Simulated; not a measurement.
# Single-point calculation of CH₂GaN (charge +1)

System: CH₂GaN (GaH2(CN)), charge +1, multiplicity 2.
Method: UKS RPBE-d3bjatm/6-311G**.

The geometry comes from this level: PBE-D4/def2-TZVP.

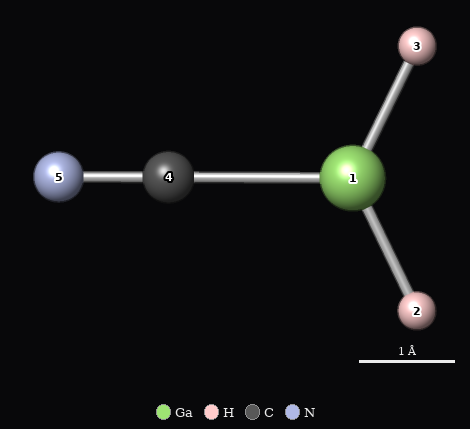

Fig. 1: The structure (ball-and-stick view, seen on its broad side; atoms are numbered from 1 in the order of the input). Sticks mark near contacts.

Input file:
```yaml
crystal:
  periodic: [false, false, false]
  atoms:
    - {symbol: Ga, position_ang: [0.370950, 0.642939, 0.008503]}
    - {symbol: H, position_ang: [1.927563, 0.531702, 0.057289]}
    - {symbol: H, position_ang: [-0.500703, 1.937895, -0.024361]}
    - {symbol: C, position_ang: [-0.607999, -1.050443, -0.014351]}
    - {symbol: N, position_ang: [-1.189811, -2.062102, -0.027080]}
basis:
  gaussian: {orbitals: "6-311G**"}
total_charge: 1
magnetization: {spin_polarized: true, initial_magnetization: 1}
hamiltonian: {xc: {name: RPBE}, dispersion: d3bjatm}
scf: {omitted_lower_state_checks: [starts]}
output: {forces: true}
```

Run as:
```bash
dft run in.yaml --threads 4 --pin off --events-out ev --progress --plain --max-ram 3916MiB
```

What the program printed:
```
Error: [file] can't be read: No such file or directory (os error 2)
```

What the run reported:

| quantity | value |
| --- | --- |
| outcome | refused by the program |
| hardware | 4 threads of Arm Neoverse V1, 23 GiB of memory available, shared host |

Diagnosis:

This input holds a deliberate fault: basis. The program refused the input: “[file] can't be read: No such file or directory (os error 2)”

Timing: the run behind this (5 atoms in its input) lasted 0.05 s of wall time on 4 threads of Arm Neoverse V1. The machine was shared, so the time is rough. The program was a development build.
